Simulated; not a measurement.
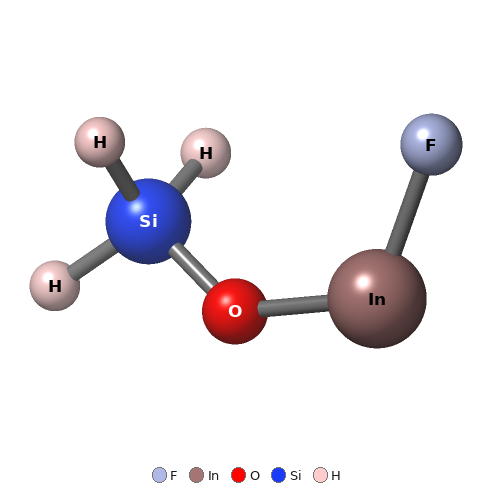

Starting geometry of the run.

Input:

```yaml
crystal:
  periodic: [false, false, false]
  atoms:
    - {symbol: F, position_ang: [-0.133452, -2.447460, 1.820639]}
    - {symbol: In, position_ang: [-0.761155, -2.248398, -0.028194]}
    - {symbol: O, position_ang: [-0.475383, -0.461699, -0.849137]}
    - {symbol: Si, position_ang: [0.186765, 0.948724, -0.346218]}
    - {symbol: H, position_ang: [0.075902, 1.937041, -1.452696]}
    - {symbol: H, position_ang: [-0.518157, 1.488808, 0.850495]}
    - {symbol: H, position_ang: [1.625490, 0.782984, 0.005130]}
basis:
  gaussian: {orbitals: def2-SVP}
magnetization: {spin_polarized: true, initial_magnetization: 1}
hamiltonian: {xc: {name: revPBE}}
md: {timestep: 2 fs, n_steps: 30, ensemble: nve, temperature: 700, initial_velocities: maxwell_boltzmann, seed: 239}
```

It was started with:

```sh
dft run in.yaml --threads 4 --pin off --events-out ev --progress --plain --max-ram 10444MiB
```

Output (its end):

```
mean field -17856.85640899 eV, -656.2273692184 hartree, gradient 1.2e-5 eV, S^2 0.752444; 3 other end points of the search recorded, 0 dependent functions left out
the calculation of the forces begins
reference -17856.85646397 eV, -656.2273712387 hartree; 28, 27 occupied and 59, 60 virtual orbitals, 977 factors
md step    30: t =    60.00 fs  T =   343.4 K  F+E_penalty+E_count = -17856.85640899 eV  E_kin = 0.221965 eV  conserved = -17856.63444351 eV  (57 SCF iters)
Total energy: -17856.85646397 eV, -656.2273712387 hartree
Atom 0 at    -0.006018    -2.202605     1.756814 Å, force     0.583473    -0.023411     1.418290 eV/Å
Atom 1 at    -0.772860    -2.242791    -0.023771 Å, force    -0.604215     0.280286    -1.793624 eV/Å
Atom 2 at    -0.515482    -0.449240    -1.147593 Å, force     0.402009    -0.212652     0.006715 eV/Å
Atom 3 at     0.178702     0.780306    -0.187405 Å, force    -1.355407    -0.364204     0.324627 eV/Å
Atom 4 at     0.605894     2.056201    -0.806745 Å, force     0.047816     0.213652    -0.671923 eV/Å
Atom 5 at    -1.002289     1.135400     0.713682 Å, force     0.515849     0.202824     0.268505 eV/Å
Atom 6 at     1.372122     0.258382     0.507314 Å, force     0.410475    -0.096496     0.447410 eV/Å
Dipole moment:    -0.179511    -0.375060    -0.207056 e Å
```

The run converged.

Timing: a run of the calculation behind this (7 atoms in its input) took 42 s on 4 threads of Arm Neoverse V1. The host was shared, so the time is rough. The program was a development build.
